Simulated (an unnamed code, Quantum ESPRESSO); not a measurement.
# Mg(0001), 4 layers against a metal electrode, part 4 of 5

Aim: potential against charge for Mg(0001), 4 layers facing a metal electrode, and the capacitance that follows.

Quantum ESPRESSO 7.5; plane-wave DFT, PBE, GBRV ultrasoft pseudopotentials; geometry by the unnamed code with PAW datasets.

So far. Step 8 (SCF with pw.x: charge 0.0535 e): The electrode's potential over the Fermi level goes from 6.021 to 8.332 eV, the far face's from 3.780 to 3.779 eV. Step 8 (SCF with pw.x: charge 0.0535 e): Gauss's law asks for a slope of 180.95 q/A = 1.085 eV/Å in the gap; the run gives 1.083.

## (10) Self-consistent run: constant Fermi level -5.0 eV

GC-SCF turns the question round: the Fermi level is set (gcscf_mu, against the electrode) and the charge is found.

Contents of mu0.in:

```
&control
  prefix = 'mu0'
  outdir = './out'
  pseudo_dir = './pseudo'
  calculation = 'scf'
  tprnfor = .true.
/
&system
  ibrav = 0
  nat = 4
  ntyp = 1
  ecutwfc = 40
  ecutrho = 200
  occupations = 'smearing'
  smearing = 'mv'
  degauss = 0.02
  assume_isolated = 'esm'
  esm_bc = 'bc3'
  lgcscf = .true.
  gcscf_mu = -5.0
  gcscf_conv_thr = 0.001
/
&electrons
  conv_thr = 1e-09
  mixing_beta = 0.2
  electron_maxstep = 160
  mixing_mode = 'TF'
  diagonalization = 'rmm-davidson'
  diago_rmm_conv = .false.
  diago_full_acc = .true.
/
ATOMIC_SPECIES
  Mg  24.3050  mg_pbe_v1.4.uspp.F.UPF
CELL_PARAMETERS angstrom
  3.20999999997226 0.00000000000000 0.00000000000000
  1.60499999998613 2.77994154612402 0.00000000000000
  0.00000000000000 0.00000000000000 22.81956000000000
ATOMIC_POSITIONS crystal
  Mg  0.666666666667 0.666666666667 -0.106588783306
  Mg  0.000000000000 0.000000000000 0.007634277994
  Mg  0.666666666667 0.666666666667 0.122238698035
  Mg  0.000000000000 0.000000000000 0.238054946545
K_POINTS automatic
  12 12 1 0 0 0
```

Command:

```
$ OMP_NUM_THREADS=1 mpirun -n 4 pw.x -nk 4 -in mu0.in > mu0.out
```

The program printed:

```text
[banner, memory and clock lines left out]
Program PWSCF v.7.5 starts
[citation notice left out]

[...]
Message from routine iosys:
[...]
Message from routine setup:
[...]
bravais-lattice index     =            0
     lattice parameter (alat)  =       6.0660  a.u.
     unit-cell volume          =    1374.1830 (a.u.)^3
     number of atoms/cell      =            4
     number of atomic types    =            1
     number of electrons       =        40.00
     number of Kohn-Sham states=           24
     kinetic-energy cutoff     =      40.0000  Ry
     charge density cutoff     =     200.0000  Ry
     scf convergence threshold =      1.0E-09
     mixing beta               =       0.2000
     number of iterations used =            8  TF        mixing
     Exchange-correlation=  SLA  PW   PBX  PBC
                           (   1   4   3   4   0   0   0)

     Effective Screening Medium Method
     Boundary Conditions: Vacuum-Slab-Metal
     total charge in unit cell        =   0.0000
     grid points for fit at edges     =        4

     >>>>> Grand-Canonical SCF is activated <<<<<
     Initial Total Charge  =     0.000000 e
     Target Fermi Energy   =    -5.000000 eV
     Thr. of Fermi Energy  =     0.001000 eV
     Wave-shift of Kerker  =     0.400000 bohr^-1
     Wave-shift of Hartree =     1.500000 bohr^-1
     Mixing Rate of Fermi  =     0.050000

[...]
PseudoPot. # 1 for Mg read from file:
     ./pseudo/mg_pbe_v1.4.uspp.F.UPF
     Pseudo is Ultrasoft, Zval = 10.0
     Generated by new atomic code, or converted to UPF format
     Using radial grid of  821 points,  7 beta functions with:
                l(1) =   0
                l(2) =   0
                l(3) =   0
                l(4) =   1
                l(5) =   1
                l(6) =   2
                l(7) =   2
     Q(r) pseudized with  8 coefficients,  rinner =    1.200   1.200   1.200
                                                       1.200   1.200

     atomic species   valence    mass     pseudopotential
     Mg               10.00    24.30500     Mg( 1.00)

      6 Sym. Ops. (no inversion) found

[...]
number of k points=    19  Marzari-Vanderbilt smearing, width (Ry)=  0.0200
[...]
Dense  grid:    65781 G-vectors     FFT dimensions: (  27,  27, 200)

     Smooth grid:    46985 G-vectors     FFT dimensions: (  25,  25, 180)

     Initial potential from superposition of free atoms

     starting charge      38.7991, renormalised to      40.0000

     negative rho (up, down):  5.616E-04 0.000E+00
     Starting wfcs are   20 randomized atomic wfcs +    4 random wfcs

     Self-consistent Calculation

     iteration #  1     ecut=    40.00 Ry     beta= 0.20
     Davidson diagonalization with overlap
     ethr =  1.00E-05,  avg # of iterations = 78.7

     negative rho (up, down):  4.965E-04 0.000E+00

     total energy              =    -501.46496030 Ry
     estimated scf accuracy    <       0.35005903 Ry

     total charge of GC-SCF    =       0.00537465 e
     the Fermi energy          =      -3.09779159 eV
                        (error :       1.90220841 eV)

     iteration #  2     ecut=    40.00 Ry     beta= 0.20
[...]
negative rho (up, down):  6.965E-04 0.000E+00

[...]
total energy              =    -501.20928014 Ry
     estimated scf accuracy    <       0.20283294 Ry

     total charge of GC-SCF    =       0.01557860 e
     the Fermi energy          =      -3.97712547 eV
                        (error :       1.02287453 eV)

     iteration #  3     ecut=    40.00 Ry     beta= 0.20
     RMM-DIIS diagonalization
     c_bands:  1 eigenvalues not converged
[...]
negative rho (up, down):  6.673E-04 0.000E+00

[...]
total energy              =    -501.25692345 Ry
     estimated scf accuracy    <       0.02015006 Ry

     total charge of GC-SCF    =       0.01669561 e
     the Fermi energy          =      -4.67472123 eV
                        (error :       0.32527877 eV)

     iteration #  4     ecut=    40.00 Ry     beta= 0.20
     RMM-DIIS diagonalization
[...]
negative rho (up, down):  1.040E-03 0.000E+00

[...]
total energy              =    -501.24832810 Ry
     estimated scf accuracy    <       0.01360852 Ry

     total charge of GC-SCF    =       0.01543097 e
     the Fermi energy          =      -5.13331152 eV
                        (error :       0.13331152 eV)

     iteration #  5     ecut=    40.00 Ry     beta= 0.20
[...]
negative rho (up, down):  1.187E-03 0.000E+00

[...]
total energy              =    -501.24857188 Ry
     estimated scf accuracy    <       0.00068774 Ry

     total charge of GC-SCF    =       0.01588142 e
     the Fermi energy          =      -4.96131376 eV
                        (error :       0.03868624 eV)

     iteration #  6     ecut=    40.00 Ry     beta= 0.20
     RMM-DIIS diagonalization
     c_bands:  1 eigenvalues not converged
     c_bands:  1 eigenvalues not converged
     c_bands:  1 eigenvalues not converged
[...]
negative rho (up, down):  1.177E-03 0.000E+00

[...]
total energy              =    -501.24903563 Ry
     estimated scf accuracy    <       0.00018531 Ry

     total charge of GC-SCF    =       0.01593493 e
     the Fermi energy          =      -4.97319068 eV
                        (error :       0.02680932 eV)

[...]
iteration # 20     ecut=    40.00 Ry     beta= 0.20
[...]
c_bands:  1 eigenvalues not converged
     c_bands:  1 eigenvalues not converged
[...]
negative rho (up, down):  1.652E-04 0.000E+00

[...]
total energy              =    -501.24963494 Ry
     estimated scf accuracy    <          4.6E-09 Ry

     total charge of GC-SCF    =       0.01478696 e
     the Fermi energy          =      -5.00050840 eV
                        (error :       0.00050840 eV)

     iteration # 21     ecut=    40.00 Ry     beta= 0.20
     RMM-DIIS diagonalization
     c_bands:  1 eigenvalues not converged
     c_bands:  1 eigenvalues not converged
     c_bands:  1 eigenvalues not converged
     c_bands:  1 eigenvalues not converged
[...]
negative rho (up, down):  1.299E-04 0.000E+00

[...]
total energy              =    -501.24963564 Ry
     estimated scf accuracy    <          2.5E-09 Ry

     total charge of GC-SCF    =       0.01478259 e
     the Fermi energy          =      -5.00035619 eV
                        (error :       0.00035619 eV)

     iteration # 22     ecut=    40.00 Ry     beta= 0.20
     RMM-DIIS diagonalization
     c_bands:  1 eigenvalues not converged
     c_bands:  1 eigenvalues not converged
     c_bands:  1 eigenvalues not converged
     c_bands:  1 eigenvalues not converged
[...]
negative rho (up, down):  9.008E-05 0.000E+00

[...]
total energy              =    -501.24962817 Ry
     estimated scf accuracy    <          1.4E-09 Ry

     total charge of GC-SCF    =       0.01477341 e
     the Fermi energy          =      -5.00028529 eV
                        (error :       0.00028529 eV)

     iteration # 23     ecut=    40.00 Ry     beta= 0.20
     RMM-DIIS diagonalization
     c_bands:  1 eigenvalues not converged
     c_bands:  1 eigenvalues not converged
     c_bands:  1 eigenvalues not converged
     c_bands:  1 eigenvalues not converged
[...]
negative rho (up, down):  3.548E-05 0.000E+00

[...]
End of self-consistent calculation

          k = 0.0000 0.0000 0.0000 (  5775 PWs)   bands (ev):

   -81.2325 -81.2134 -80.9677 -80.9528 -48.0224 -48.0030 -47.9777 -47.9777
   -47.9593 -47.9593 -47.7469 -47.7261 -47.7227 -47.7227 -47.7079 -47.7079
   -11.5443 -10.7718  -9.4965  -7.7458  -5.9748  -3.7692  -2.1048  -1.0782

          k = 0.0000 0.0962 0.0000 (  5833 PWs)   bands (ev):

   -81.2323 -81.2133 -80.9675 -80.9527 -48.0223 -48.0028 -47.9792 -47.9781
   -47.9607 -47.9596 -47.7466 -47.7265 -47.7238 -47.7231 -47.7093 -47.7082
   -11.4087 -10.6371  -9.3629  -7.6128  -5.8487  -3.6420  -1.9755  -0.9481

[...]
the Fermi energy is    -5.0001 ev

!    total energy              =    -501.24959877 Ry
     estimated scf accuracy    <          6.1E-10 Ry

!    total charge of GC-SCF    =       0.01475981 e
     smearing contrib. (-TS)   =      -0.00105711 Ry
     internal energy E=F+TS    =    -501.24854165 Ry

     The total energy is F=E-TS. E is the sum of the following terms:
     one-electron contribution =  -20008.14411074 Ry
     hartree contribution      =    9979.59982693 Ry
     xc contribution           =     -67.38926121 Ry
     ewald contribution        =    9594.69042749 Ry
     pot.stat. contrib. (-muN) =      -0.00542413 Ry

     convergence has been achieved in  23 iterations

     Forces acting on atoms (cartesian axes, Ry/au):

     atom    1 type  1   force =     0.00000000    0.00000000   -0.00178847
     atom    2 type  1   force =     0.00000000    0.00000000    0.00172038
     atom    3 type  1   force =     0.00000000    0.00000000   -0.00032003
     atom    4 type  1   force =     0.00000000    0.00000000    0.00025508

     Total force =     0.002515     Total SCF correction =     0.000337
     SCF correction compared to forces is large: reduce conv_thr to get better values

[...]
```

Numbers from this step:

```
Fermi energy                                                   : -5.000 eV
charge found by GC-SCF                                         : 0.01476 e
vacuum line at the lower end of the cell, over the Fermi level : 3.778 eV
slope of the potential above                                   : 0.2991 eV/Å
vacuum line at the upper end of the cell, over the Fermi level : 5.000 eV
```

The potential energy, planar mean oscillates, so the rows of the table below give means over windows of 2.5 Å about each position, cut where the curve ends. Its maxima inside the range that stand out by 2 % of the span (Å: eV): -1.1: 0.971, 1.5: 1.03, 4.1: 1.08. Its minima: -2.4: -10.9, 0.2: -10.7, 2.7: -10.8, 5.5: -10.9.

Electrostatic potential energy of an electron; zero at the Fermi level. The potential energy, planar mean by z; means over each step:

| z (Å) | potential energy, planar mean (eV) |
| --- | --- |
| -10.0 | 3.78 |
| -7.5 | 3.78 |
| -5.0 | 3.42 |
| -2.5 | -3.95 |
| 0.0 | -3.92 |
| 2.5 | -3.89 |
| 5.0 | -3.91 |
| 7.5 | 2.94 |
| 10.0 | 4.58 |

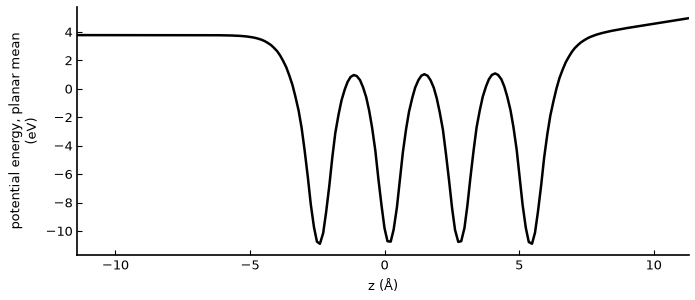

Potential energy, planar mean against z.

Gauss's law asks for a slope of 180.95 q/A = 0.299 eV/Å in the gap; the run gives 0.299.

## (11) Ground state: constant Fermi level -3.0 eV

mu1.in is the input of step 10 with these lines changed:

```diff
@@ -1,3 +1,3 @@
 &control
-  prefix = 'mu0'
+  prefix = 'mu1'
   outdir = './out'
@@ -19,3 +19,3 @@
   lgcscf = .true.
-  gcscf_mu = -5.0
+  gcscf_mu = -3.0
   gcscf_conv_thr = 0.001
```

Command:

```
$ OMP_NUM_THREADS=1 mpirun -n 4 pw.x -nk 4 -in mu1.in > mu1.out
```

The program printed:

```text
[banner, memory and clock lines left out]
Program PWSCF v.7.5 starts
[...]
Message from routine iosys:
[...]
Message from routine setup:
[...]
number of electrons       =        40.00
     number of Kohn-Sham states=           24
     kinetic-energy cutoff     =      40.0000  Ry
     charge density cutoff     =     200.0000  Ry
[...]
number of k points=    19  Marzari-Vanderbilt smearing, width (Ry)=  0.0200
[...]
Dense  grid:    65781 G-vectors     FFT dimensions: (  27,  27, 200)
[...]
negative rho (up, down):  5.616E-04 0.000E+00
     Starting wfcs are   20 randomized atomic wfcs +    4 random wfcs
[...]
negative rho (up, down):  5.090E-04 0.000E+00
[...]
estimated scf accuracy    <       0.34907901 Ry
[...]
the Fermi energy          =      -2.99779159 eV
[...]
negative rho (up, down):  8.935E-04 0.000E+00
[...]
estimated scf accuracy    <       0.20518085 Ry
[...]
the Fermi energy          =      -3.02935915 eV
[...]
negative rho (up, down):  1.582E-03 0.000E+00
[...]
estimated scf accuracy    <       0.01772877 Ry
[...]
the Fermi energy          =      -3.13958165 eV
[...]
negative rho (up, down):  1.948E-03 0.000E+00
[...]
estimated scf accuracy    <       0.01347850 Ry
[...]
the Fermi energy          =      -3.12589977 eV
[...]
negative rho (up, down):  2.123E-03 0.000E+00
[...]
estimated scf accuracy    <       0.00225194 Ry
[...]
the Fermi energy          =      -3.12560706 eV
[...]
negative rho (up, down):  2.240E-03 0.000E+00
[...]
estimated scf accuracy    <       0.00009400 Ry
[...]
the Fermi energy          =      -3.06124795 eV
[...]
negative rho (up, down):  2.359E-03 0.000E+00
[...]
estimated scf accuracy    <       0.00002606 Ry
[...]
the Fermi energy          =      -3.03763663 eV
[...]
negative rho (up, down):  2.264E-03 0.000E+00
[...]
estimated scf accuracy    <       0.00015383 Ry
[...]
the Fermi energy          =      -3.03483455 eV
[...]
negative rho (up, down):  2.144E-03 0.000E+00
[...]
estimated scf accuracy    <       0.00000704 Ry
[...]
the Fermi energy          =      -3.04873031 eV
[...]
negative rho (up, down):  2.029E-03 0.000E+00
[...]
estimated scf accuracy    <       0.00000389 Ry
[...]
the Fermi energy          =      -3.03163903 eV
[...]
negative rho (up, down):  1.756E-03 0.000E+00
[...]
estimated scf accuracy    <       0.00000484 Ry
[...]
the Fermi energy          =      -3.01837527 eV
[...]
negative rho (up, down):  1.620E-03 0.000E+00
[...]
estimated scf accuracy    <       0.00000061 Ry
[...]
the Fermi energy          =      -3.01947571 eV
[...]
negative rho (up, down):  1.219E-03 0.000E+00
[...]
estimated scf accuracy    <       0.00000044 Ry
[...]
the Fermi energy          =      -3.01874683 eV
[...]
negative rho (up, down):  1.105E-03 0.000E+00
[...]
estimated scf accuracy    <       0.00000014 Ry
[...]
the Fermi energy          =      -3.00988025 eV
[...]
negative rho (up, down):  8.638E-04 0.000E+00
[...]
estimated scf accuracy    <       0.00000008 Ry
[...]
the Fermi energy          =      -3.00745781 eV
[...]
negative rho (up, down):  6.231E-04 0.000E+00
[...]
estimated scf accuracy    <       0.00000005 Ry
[...]
the Fermi energy          =      -3.00458043 eV
[...]
negative rho (up, down):  5.780E-04 0.000E+00
[...]
estimated scf accuracy    <       0.00000003 Ry
[...]
the Fermi energy          =      -3.00245277 eV
[...]
negative rho (up, down):  4.985E-04 0.000E+00
[...]
estimated scf accuracy    <       0.00000002 Ry
[...]
the Fermi energy          =      -3.00241972 eV
[...]
negative rho (up, down):  3.016E-04 0.000E+00
[...]
estimated scf accuracy    <       0.00000002 Ry
[...]
the Fermi energy          =      -3.00191369 eV
[...]
negative rho (up, down):  2.527E-04 0.000E+00
[...]
estimated scf accuracy    <       0.00000001 Ry
[...]
the Fermi energy          =      -3.00081039 eV
[...]
negative rho (up, down):  1.456E-04 0.000E+00
[...]
estimated scf accuracy    <          6.1E-09 Ry
[...]
the Fermi energy          =      -3.00009712 eV
[...]
negative rho (up, down):  1.037E-04 0.000E+00
[...]
estimated scf accuracy    <          2.5E-09 Ry
[...]
the Fermi energy          =      -2.99948157 eV
[...]
negative rho (up, down):  6.419E-05 0.000E+00
[...]
estimated scf accuracy    <          1.5E-09 Ry
[...]
the Fermi energy          =      -2.99939282 eV
[...]
negative rho (up, down):  2.930E-05 0.000E+00
[...]
the Fermi energy is    -3.0000 ev
!    total energy              =    -501.24943148 Ry
     estimated scf accuracy    <          8.4E-10 Ry
!    total charge of GC-SCF    =      -0.00957675 e
     smearing contrib. (-TS)   =      -0.00099112 Ry
     internal energy E=F+TS    =    -501.24844036 Ry
[...]
one-electron contribution =  -20014.02869560 Ry
     hartree contribution      =    9985.48501719 Ry
     xc contribution           =     -67.39730108 Ry
     ewald contribution        =    9594.69042749 Ry
[...]
convergence has been achieved in  24 iterations
[...]
Total force =     0.002584     Total SCF correction =     0.000650
[...]
```

This step gave:

```
Fermi energy                                                   : -3 eV
charge found by GC-SCF                                         : -0.009577 e
vacuum line at the lower end of the cell, over the Fermi level : 3.777 eV
slope of the potential above                                   : -0.1932 eV/Å
vacuum line at the upper end of the cell, over the Fermi level : 3.001 eV
```

Gauss's law asks for a slope of 180.95 q/A = -0.194 eV/Å in the gap; the run gives -0.193.

[end of part 4 of 5]

[Logs are printed without paths, hosts, clocks, repeated set-up lines and the standing remarks that a program may print on its own settings, such as how far it seeks lower states.]

[Hosts, paths, dates, database ids (printed as entryN), source tags and the programs' standing remarks are cut or masked in the printed files.]

[Maps of the electrostatic potential energy from the unnamed code leave out the sawtooth potential of an applied field or a dipole correction, so their vacuum need not be flat; planar profiles and work functions include it.]
